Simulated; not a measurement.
GeSiH5Cl2O2F: molecular dynamics (part 1 of 4)

The run: molecular dynamics of GeSiH5Cl2O2F. Method and program: RHF/def2-SVP.

It belongs to a series of runs on one base structure; here: dynamics from the highest image of the converged band. Figures and captions count atoms from 1; the log counts them from 0 in places.

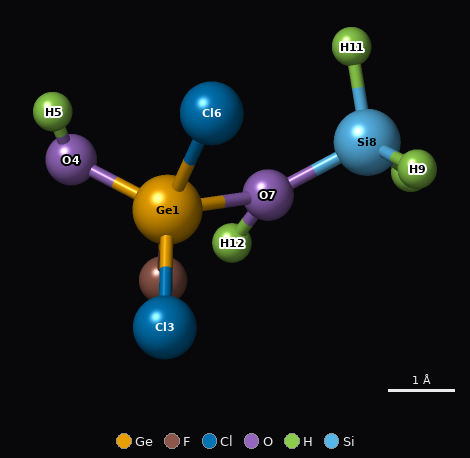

**Figure 1.** The input geometry (ball-and-stick view, seen at a tilt; atoms are numbered from 1 in the order of the input). Sticks mark near contacts. Bond lengths as drawn: Cl–Ge 2.13 to 2.21 Å, F–Ge 1.99 Å, Ge–O 1.73 to 1.86 Å, H–O 0.95 to 1.14 Å, H–Si 1.47 Å and O–Si 1.70 Å.

Input file:
```yaml
crystal:
  periodic: [false, false, false]
  atoms:
    - { symbol: Ge, position_ang: [0.206406, -0.148965, -0.173988] }
    - { symbol: F, position_ang: [0.860107, 0.307586, 1.649525] }
    - { symbol: Cl, position_ang: [2.004531, 0.604861, -1.021368] }
    - { symbol: O, position_ang: [-1.138347, 0.887565, 0.139995] }
    - { symbol: H, position_ang: [-1.814867, 0.867921, -0.521472] }
    - { symbol: Cl, position_ang: [-0.595808, -1.31741, -1.864128] }
    - { symbol: O, position_ang: [0.418326, -1.65411, 0.90475] }
    - { symbol: Si, position_ang: [0.275677, -3.34995, 0.868844] }
    - { symbol: H, position_ang: [1.143583, -3.870854, -0.196677] }
    - { symbol: H, position_ang: [0.732153, -3.796401, 2.196337] }
    - { symbol: H, position_ang: [-1.134001, -3.701433, 0.646594] }
    - { symbol: H, position_ang: [0.744938, -0.87471, 1.666983] }
basis:
  gaussian: { orbitals: def2-SVP }
hamiltonian:
  xc: hf
md:
  timestep: 0.5
  n_steps: 200
  ensemble: nve
  temperature: 100.0
  initial_velocities: maxwell_boltzmann
  seed: 4571
```

Machine: 4 threads of Arm Neoverse N1, 24 GiB of memory available, shared host.

Launch command:
```bash
dft run input.yaml --threads 4 --pin off --max-ram 5120MiB --backend cpu --events-out ev --progress --plain --runs-dir out
```

What the program printed:
```
Engine: dft, aarch64-unknown-linux-gnu
Functional definition: HF
  exchange = exact_x
  correlation = 0
1541 factors; integrals over basis functions are off by at most 5.1e-4 eV
mean field evaluation 1: about -96178.9825 eV, gradient 4.7e1 eV
mean field evaluation 2: about -96179.0408 eV, gradient 4.7e1 eV
mean field evaluation 4: about -96183.4437 eV, gradient 3.3e0 eV
mean field evaluation 8: about -96183.4838 eV, gradient 1.7e-4 eV
mean field -96183.48383793 eV, -3534.6778355369 hartree, gradient 1.2e-5 eV, S^2 0.000000; 0 other end points of the search recorded, 0 dependent functions left out
the calculation of the forces begins
reference -96183.48383793 eV, -3534.6778355369 hartree; 55, 55 occupied and 98, 98 virtual orbitals, 1541 factors
md step     0: t =     0.00 fs  T =   100.0 K  F+E_penalty+E_count = -96183.48383793 eV  E_kin = 0.129260 eV  conserved = -96183.35457793 eV  (35 SCF iters)
these checks for a lower state are left out or cut short: starts, cluster_reference, orbital_swaps, neighbouring_geometries, increment
1541 factors; integrals over basis functions are off by at most 5.1e-4 eV
mean field evaluation 16: about -96183.4828 eV, gradient 3.4e-3 eV
mean field -96183.48280238 eV, -3534.6777974813 hartree, gradient 4.2e-5 eV, S^2 0.000000; 0 other end points of the search recorded, 0 dependent functions left out
the calculation of the forces begins
reference -96183.48280238 eV, -3534.6777974813 hartree; 55, 55 occupied and 98, 98 virtual orbitals, 1541 factors
md step     1: t =     0.50 fs  T =    99.2 K  F+E_penalty+E_count = -96183.48280238 eV  E_kin = 0.128249 eV  conserved = -96183.35455300 eV  (36 SCF iters)
[... from here on the SCF iterations and repeated set-up lines of each step are left out, up to the last step ...]
md step     2: t =     1.00 fs  T =    97.1 K  F+E_penalty+E_count = -96183.48000536 eV  E_kin = 0.125511 eV  conserved = -96183.35449439 eV  (36 SCF iters)
md step     3: t =     1.50 fs  T =    94.3 K  F+E_penalty+E_count = -96183.47635160 eV  E_kin = 0.121920 eV  conserved = -96183.35443187 eV  (36 SCF iters)
md step     4: t =     2.00 fs  T =    91.6 K  F+E_penalty+E_count = -96183.47281472 eV  E_kin = 0.118422 eV  conserved = -96183.35439301 eV  (37 SCF iters)
md step     5: t =     2.50 fs  T =    89.4 K  F+E_penalty+E_count = -96183.47000539 eV  E_kin = 0.115614 eV  conserved = -96183.35439122 eV  (36 SCF iters)
md step     6: t =     3.00 fs  T =    87.8 K  F+E_penalty+E_count = -96183.46796081 eV  E_kin = 0.113540 eV  conserved = -96183.35442059 eV  (36 SCF iters)
md step     7: t =     3.50 fs  T =    86.5 K  F+E_penalty+E_count = -96183.46623610 eV  E_kin = 0.111777 eV  conserved = -96183.35445945 eV  (36 SCF iters)
md step     8: t =     4.00 fs  T =    84.9 K  F+E_penalty+E_count = -96183.46424569 eV  E_kin = 0.109765 eV  conserved = -96183.35448040 eV  (36 SCF iters)
md step     9: t =     4.50 fs  T =    82.9 K  F+E_penalty+E_count = -96183.46168551 eV  E_kin = 0.107219 eV  conserved = -96183.35446628 eV  (36 SCF iters)
md step    10: t =     5.00 fs  T =    80.7 K  F+E_penalty+E_count = -96183.45879217 eV  E_kin = 0.104369 eV  conserved = -96183.35442285 eV  (35 SCF iters)
md step    11: t =     5.50 fs  T =    78.8 K  F+E_penalty+E_count = -96183.45624680 eV  E_kin = 0.101868 eV  conserved = -96183.35437905 eV  (36 SCF iters)
md step    12: t =     6.00 fs  T =    77.6 K  F+E_penalty+E_count = -96183.45473407 eV  E_kin = 0.100366 eV  conserved = -96183.35436850 eV  (36 SCF iters)
md step    13: t =     6.50 fs  T =    77.4 K  F+E_penalty+E_count = -96183.45443462 eV  E_kin = 0.100030 eV  conserved = -96183.35440475 eV  (36 SCF iters)
md step    14: t =     7.00 fs  T =    77.6 K  F+E_penalty+E_count = -96183.45482542 eV  E_kin = 0.100356 eV  conserved = -96183.35446900 eV  (37 SCF iters)
md step    15: t =     7.50 fs  T =    77.7 K  F+E_penalty+E_count = -96183.45496366 eV  E_kin = 0.100441 eV  conserved = -96183.35452284 eV  (38 SCF iters)
md step    16: t =     8.00 fs  T =    77.0 K  F+E_penalty+E_count = -96183.45406918 eV  E_kin = 0.099535 eV  conserved = -96183.35453429 eV  (37 SCF iters)
md step    17: t =     8.50 fs  T =    75.4 K  F+E_penalty+E_count = -96183.45201845 eV  E_kin = 0.097523 eV  conserved = -96183.35449582 eV  (37 SCF iters)
md step    18: t =     9.00 fs  T =    73.5 K  F+E_penalty+E_count = -96183.44946492 eV  E_kin = 0.095040 eV  conserved = -96183.35442535 eV  (37 SCF iters)
md step    19: t =     9.50 fs  T =    72.1 K  F+E_penalty+E_count = -96183.44756183 eV  E_kin = 0.093208 eV  conserved = -96183.35435421 eV  (58 SCF iters)
md step    20: t =    10.00 fs  T =    72.1 K  F+E_penalty+E_count = -96183.44747018 eV  E_kin = 0.093158 eV  conserved = -96183.35431195 eV  (37 SCF iters)
md step    21: t =    10.50 fs  T =    73.9 K  F+E_penalty+E_count = -96183.44989088 eV  E_kin = 0.095576 eV  conserved = -96183.35431459 eV  (37 SCF iters)
md step    22: t =    11.00 fs  T =    77.7 K  F+E_penalty+E_count = -96183.45480826 eV  E_kin = 0.100448 eV  conserved = -96183.35435977 eV  (37 SCF iters)
md step    23: t =    11.50 fs  T =    82.9 K  F+E_penalty+E_count = -96183.46153247 eV  E_kin = 0.107105 eV  conserved = -96183.35442731 eV  (37 SCF iters)
md step    24: t =    12.00 fs  T =    88.6 K  F+E_penalty+E_count = -96183.46902151 eV  E_kin = 0.114534 eV  conserved = -96183.35448789 eV  (38 SCF iters)
md step    25: t =    12.50 fs  T =    94.2 K  F+E_penalty+E_count = -96183.47633984 eV  E_kin = 0.121822 eV  conserved = -96183.35451819 eV  (37 SCF iters)
md step    26: t =    13.00 fs  T =    99.4 K  F+E_penalty+E_count = -96183.48301769 eV  E_kin = 0.128503 eV  conserved = -96183.35451428 eV  (37 SCF iters)
md step    27: t =    13.50 fs  T =   104.1 K  F+E_penalty+E_count = -96183.48910248 eV  E_kin = 0.134607 eV  conserved = -96183.35449505 eV  (37 SCF iters)
md step    28: t =    14.00 fs  T =   108.6 K  F+E_penalty+E_count = -96183.49487608 eV  E_kin = 0.140390 eV  conserved = -96183.35448595 eV  (37 SCF iters)
md step    29: t =    14.50 fs  T =   112.9 K  F+E_penalty+E_count = -96183.50047655 eV  E_kin = 0.145980 eV  conserved = -96183.35449693 eV  (37 SCF iters)
md step    30: t =    15.00 fs  T =   117.0 K  F+E_penalty+E_count = -96183.50574885 eV  E_kin = 0.151235 eV  conserved = -96183.35451394 eV  (37 SCF iters)
md step    31: t =    15.50 fs  T =   120.6 K  F+E_penalty+E_count = -96183.51044985 eV  E_kin = 0.155937 eV  conserved = -96183.35451294 eV  (37 SCF iters)
md step    32: t =    16.00 fs  T =   123.9 K  F+E_penalty+E_count = -96183.51460941 eV  E_kin = 0.160128 eV  conserved = -96183.35448140 eV  (37 SCF iters)
md step    33: t =    16.50 fs  T =   127.1 K  F+E_penalty+E_count = -96183.51871828 eV  E_kin = 0.164288 eV  conserved = -96183.35443063 eV  (37 SCF iters)
md step    34: t =    17.00 fs  T =   130.9 K  F+E_penalty+E_count = -96183.52356053 eV  E_kin = 0.169171 eV  conserved = -96183.35438908 eV  (36 SCF iters)
md step    35: t =    17.50 fs  T =   135.7 K  F+E_penalty+E_count = -96183.52978402 eV  E_kin = 0.175399 eV  conserved = -96183.35438483 eV  (35 SCF iters)
md step    36: t =    18.00 fs  T =   141.6 K  F+E_penalty+E_count = -96183.53747490 eV  E_kin = 0.183047 eV  conserved = -96183.35442760 eV  (36 SCF iters)
md step    37: t =    18.50 fs  T =   148.2 K  F+E_penalty+E_count = -96183.54600558 eV  E_kin = 0.191504 eV  conserved = -96183.35450180 eV  (36 SCF iters)
md step    38: t =    19.00 fs  T =   154.5 K  F+E_penalty+E_count = -96183.55427986 eV  E_kin = 0.199710 eV  conserved = -96183.35457027 eV  (36 SCF iters)
md step    39: t =    19.50 fs  T =   159.9 K  F+E_penalty+E_count = -96183.56130318 eV  E_kin = 0.206711 eV  conserved = -96183.35459203 eV  (36 SCF iters)
md step    40: t =    20.00 fs  T =   164.2 K  F+E_penalty+E_count = -96183.56680268 eV  E_kin = 0.212256 eV  conserved = -96183.35454694 eV  (36 SCF iters)
md step    41: t =    20.50 fs  T =   167.9 K  F+E_penalty+E_count = -96183.57152155 eV  E_kin = 0.217068 eV  conserved = -96183.35445320 eV  (38 SCF iters)
md step    42: t =    21.00 fs  T =   172.2 K  F+E_penalty+E_count = -96183.57692487 eV  E_kin = 0.222561 eV  conserved = -96183.35436376 eV  (37 SCF iters)
md step    43: t =    21.50 fs  T =   178.0 K  F+E_penalty+E_count = -96183.58438996 eV  E_kin = 0.230055 eV  conserved = -96183.35433540 eV  (37 SCF iters)
md step    44: t =    22.00 fs  T =   185.6 K  F+E_penalty+E_count = -96183.59434855 eV  E_kin = 0.239959 eV  conserved = -96183.35438959 eV  (37 SCF iters)
md step    45: t =    22.50 fs  T =   194.5 K  F+E_penalty+E_count = -96183.60596415 eV  E_kin = 0.251469 eV  conserved = -96183.35449561 eV  (37 SCF iters)
md step    46: t =    23.00 fs  T =   203.5 K  F+E_penalty+E_count = -96183.61760150 eV  E_kin = 0.263012 eV  conserved = -96183.35458947 eV  (37 SCF iters)
md step    47: t =    23.50 fs  T =   211.3 K  F+E_penalty+E_count = -96183.62779945 eV  E_kin = 0.273183 eV  conserved = -96183.35461615 eV  (37 SCF iters)
md step    48: t =    24.00 fs  T =   217.8 K  F+E_penalty+E_count = -96183.63612314 eV  E_kin = 0.281562 eV  conserved = -96183.35456083 eV  (37 SCF iters)
md step    49: t =    24.50 fs  T =   223.5 K  F+E_penalty+E_count = -96183.64340453 eV  E_kin = 0.288951 eV  conserved = -96183.35445359 eV  (37 SCF iters)
md step    50: t =    25.00 fs  T =   229.7 K  F+E_penalty+E_count = -96183.65129247 eV  E_kin = 0.296944 eV  conserved = -96183.35434888 eV  (38 SCF iters)
md step    51: t =    25.50 fs  T =   237.6 K  F+E_penalty+E_count = -96183.66140892 eV  E_kin = 0.307110 eV  conserved = -96183.35429868 eV  (58 SCF iters)
md step    52: t =    26.00 fs  T =   247.7 K  F+E_penalty+E_count = -96183.67453564 eV  E_kin = 0.320205 eV  conserved = -96183.35433057 eV  (37 SCF iters)
md step    53: t =    26.50 fs  T =   259.7 K  F+E_penalty+E_count = -96183.69018028 eV  E_kin = 0.335744 eV  conserved = -96183.35443645 eV  (37 SCF iters)
md step    54: t =    27.00 fs  T =   272.4 K  F+E_penalty+E_count = -96183.70670157 eV  E_kin = 0.352127 eV  conserved = -96183.35457490 eV  (37 SCF iters)
md step    55: t =    27.50 fs  T =   284.1 K  F+E_penalty+E_count = -96183.72196903 eV  E_kin = 0.367285 eV  conserved = -96183.35468407 eV  (37 SCF iters)
md step    56: t =    28.00 fs  T =   293.7 K  F+E_penalty+E_count = -96183.73433064 eV  E_kin = 0.379622 eV  conserved = -96183.35470820 eV  (37 SCF iters)
md step    57: t =    28.50 fs  T =   300.8 K  F+E_penalty+E_count = -96183.74346366 eV  E_kin = 0.388834 eV  conserved = -96183.35463004 eV  (37 SCF iters)
md step    58: t =    29.00 fs  T =   306.5 K  F+E_penalty+E_count = -96183.75061648 eV  E_kin = 0.396127 eV  conserved = -96183.35448962 eV  (37 SCF iters)
md step    59: t =    29.50 fs  T =   312.2 K  F+E_penalty+E_count = -96183.75797200 eV  E_kin = 0.403602 eV  conserved = -96183.35436977 eV  (37 SCF iters)
md step    60: t =    30.00 fs  T =   319.5 K  F+E_penalty+E_count = -96183.76738128 eV  E_kin = 0.413036 eV  conserved = -96183.35434509 eV  (37 SCF iters)
md step    61: t =    30.50 fs  T =   328.6 K  F+E_penalty+E_count = -96183.77923191 eV  E_kin = 0.424801 eV  conserved = -96183.35443111 eV  (37 SCF iters)
md step    62: t =    31.00 fs  T =   338.6 K  F+E_penalty+E_count = -96183.79221756 eV  E_kin = 0.437644 eV  conserved = -96183.35457311 eV  (37 SCF iters)
md step    63: t =    31.50 fs  T =   347.7 K  F+E_penalty+E_count = -96183.80416459 eV  E_kin = 0.449478 eV  conserved = -96183.35468662 eV  (37 SCF iters)
md step    64: t =    32.00 fs  T =   354.8 K  F+E_penalty+E_count = -96183.81331765 eV  E_kin = 0.458605 eV  conserved = -96183.35471301 eV  (37 SCF iters)
md step    65: t =    32.50 fs  T =   359.4 K  F+E_penalty+E_count = -96183.81924752 eV  E_kin = 0.464598 eV  conserved = -96183.35464954 eV  (37 SCF iters)
md step    66: t =    33.00 fs  T =   362.4 K  F+E_penalty+E_count = -96183.82291720 eV  E_kin = 0.468377 eV  conserved = -96183.35453989 eV  (37 SCF iters)
md step    67: t =    33.50 fs  T =   364.8 K  F+E_penalty+E_count = -96183.82601995 eV  E_kin = 0.471575 eV  conserved = -96183.35444479 eV  (37 SCF iters)
md step    68: t =    34.00 fs  T =   368.0 K  F+E_penalty+E_count = -96183.83003949 eV  E_kin = 0.475628 eV  conserved = -96183.35441110 eV  (37 SCF iters)
md step    69: t =    34.50 fs  T =   372.2 K  F+E_penalty+E_count = -96183.83550604 eV  E_kin = 0.481051 eV  conserved = -96183.35445467 eV  (37 SCF iters)
md step    70: t =    35.00 fs  T =   376.9 K  F+E_penalty+E_count = -96183.84174360 eV  E_kin = 0.487188 eV  conserved = -96183.35455603 eV  (37 SCF iters)
md step    71: t =    35.50 fs  T =   381.0 K  F+E_penalty+E_count = -96183.84718665 eV  E_kin = 0.492520 eV  conserved = -96183.35466685 eV  (37 SCF iters)
md step    72: t =    36.00 fs  T =   383.3 K  F+E_penalty+E_count = -96183.85014018 eV  E_kin = 0.495411 eV  conserved = -96183.35472954 eV  (36 SCF iters)
md step    73: t =    36.50 fs  T =   382.9 K  F+E_penalty+E_count = -96183.84966773 eV  E_kin = 0.494962 eV  conserved = -96183.35470566 eV  (36 SCF iters)
md step    74: t =    37.00 fs  T =   380.3 K  F+E_penalty+E_count = -96183.84617664 eV  E_kin = 0.491578 eV  conserved = -96183.35459902 eV  (36 SCF iters)
md step    75: t =    37.50 fs  T =   376.7 K  F+E_penalty+E_count = -96183.84133959 eV  E_kin = 0.486877 eV  conserved = -96183.35446211 eV  (38 SCF iters)
md step    76: t =    38.00 fs  T =   373.6 K  F+E_penalty+E_count = -96183.83728444 eV  E_kin = 0.482915 eV  conserved = -96183.35436913 eV  (37 SCF iters)
md step    77: t =    38.50 fs  T =   372.2 K  F+E_penalty+E_count = -96183.83544921 eV  E_kin = 0.481076 eV  conserved = -96183.35437303 eV  (37 SCF iters)
md step    78: t =    39.00 fs  T =   372.4 K  F+E_penalty+E_count = -96183.83578316 eV  E_kin = 0.481315 eV  conserved = -96183.35446812 eV  (36 SCF iters)
md step    79: t =    39.50 fs  T =   373.1 K  F+E_penalty+E_count = -96183.83683865 eV  E_kin = 0.482246 eV  conserved = -96183.35459261 eV  (37 SCF iters)
md step    80: t =    40.00 fs  T =   372.9 K  F+E_penalty+E_count = -96183.83670852 eV  E_kin = 0.482038 eV  conserved = -96183.35467080 eV  (37 SCF iters)
md step    81: t =    40.50 fs  T =   371.0 K  F+E_penalty+E_count = -96183.83418004 eV  E_kin = 0.479519 eV  conserved = -96183.35466135 eV  (37 SCF iters)
md step    82: t =    41.00 fs  T =   367.3 K  F+E_penalty+E_count = -96183.82937792 eV  E_kin = 0.474801 eV  conserved = -96183.35457681 eV  (38 SCF iters)
md step    83: t =    41.50 fs  T =   362.9 K  F+E_penalty+E_count = -96183.82358799 eV  E_kin = 0.469120 eV  conserved = -96183.35446830 eV  (37 SCF iters)
md step    84: t =    42.00 fs  T =   359.0 K  F+E_penalty+E_count = -96183.81848364 eV  E_kin = 0.464092 eV  conserved = -96183.35439173 eV  (37 SCF iters)
md step    85: t =    42.50 fs  T =   356.5 K  F+E_penalty+E_count = -96183.81525371 eV  E_kin = 0.460873 eV  conserved = -96183.35438118 eV  (37 SCF iters)
md step    86: t =    43.00 fs  T =   355.6 K  F+E_penalty+E_count = -96183.81406696 eV  E_kin = 0.459631 eV  conserved = -96183.35443595 eV  (37 SCF iters)
md step    87: t =    43.50 fs  T =   355.5 K  F+E_penalty+E_count = -96183.81408238 eV  E_kin = 0.459559 eV  conserved = -96183.35452347 eV  (37 SCF iters)
md step    88: t =    44.00 fs  T =   355.4 K  F+E_penalty+E_count = -96183.81395562 eV  E_kin = 0.459360 eV  conserved = -96183.35459612 eV  (37 SCF iters)
md step    89: t =    44.50 fs  T =   354.3 K  F+E_penalty+E_count = -96183.81258282 eV  E_kin = 0.457969 eV  conserved = -96183.35461383 eV  (37 SCF iters)
md step    90: t =    45.00 fs  T =   352.1 K  F+E_penalty+E_count = -96183.80972117 eV  E_kin = 0.455157 eV  conserved = -96183.35456434 eV  (37 SCF iters)
md step    91: t =    45.50 fs  T =   349.4 K  F+E_penalty+E_count = -96183.80616651 eV  E_kin = 0.451694 eV  conserved = -96183.35447246 eV  (38 SCF iters)
md step    92: t =    46.00 fs  T =   347.3 K  F+E_penalty+E_count = -96183.80335680 eV  E_kin = 0.448967 eV  conserved = -96183.35439025 eV  (38 SCF iters)
md step    93: t =    46.50 fs  T =   346.7 K  F+E_penalty+E_count = -96183.80255904 eV  E_kin = 0.448189 eV  conserved = -96183.35437049 eV  (37 SCF iters)
md step    94: t =    47.00 fs  T =   347.8 K  F+E_penalty+E_count = -96183.80406204 eV  E_kin = 0.449629 eV  conserved = -96183.35443299 eV  (37 SCF iters)
md step    95: t =    47.50 fs  T =   349.9 K  F+E_penalty+E_count = -96183.80688479 eV  E_kin = 0.452338 eV  conserved = -96183.35454719 eV  (37 SCF iters)
md step    96: t =    48.00 fs  T =   351.7 K  F+E_penalty+E_count = -96183.80925229 eV  E_kin = 0.454604 eV  conserved = -96183.35464876 eV  (37 SCF iters)
md step    97: t =    48.50 fs  T =   351.9 K  F+E_penalty+E_count = -96183.80957307 eV  E_kin = 0.454890 eV  conserved = -96183.35468319 eV  (37 SCF iters)
md step    98: t =    49.00 fs  T =   350.2 K  F+E_penalty+E_count = -96183.80727566 eV  E_kin = 0.452636 eV  conserved = -96183.35463945 eV  (38 SCF iters)
md step    99: t =    49.50 fs  T =   346.9 K  F+E_penalty+E_count = -96183.80299148 eV  E_kin = 0.448441 eV  conserved = -96183.35455096 eV  (37 SCF iters)
md step   100: t =    50.00 fs  T =   343.2 K  F+E_penalty+E_count = -96183.79805668 eV  E_kin = 0.443587 eV  conserved = -96183.35446946 eV  (37 SCF iters)
md step   101: t =    50.50 fs  T =   339.8 K  F+E_penalty+E_count = -96183.79371917 eV  E_kin = 0.439284 eV  conserved = -96183.35443468 eV  (37 SCF iters)
md step   102: t =    51.00 fs  T =   337.4 K  F+E_penalty+E_count = -96183.79051757 eV  E_kin = 0.436061 eV  conserved = -96183.35445685 eV  (37 SCF iters)
md step   103: t =    51.50 fs  T =   335.4 K  F+E_penalty+E_count = -96183.78811140 eV  E_kin = 0.433594 eV  conserved = -96183.35451733 eV  (36 SCF iters)
md step   104: t =    52.00 fs  T =   333.4 K  F+E_penalty+E_count = -96183.78556614 eV  E_kin = 0.430985 eV  conserved = -96183.35458122 eV  (37 SCF iters)
md step   105: t =    52.50 fs  T =   330.6 K  F+E_penalty+E_count = -96183.78188988 eV  E_kin = 0.427273 eV  conserved = -96183.35461654 eV  (37 SCF iters)
```

Cost: the run behind this (12 atoms in its input) took 14 min of wall time on 4 threads of Arm Neoverse N1. The machine was shared, so the time is rough. The program was a development build.
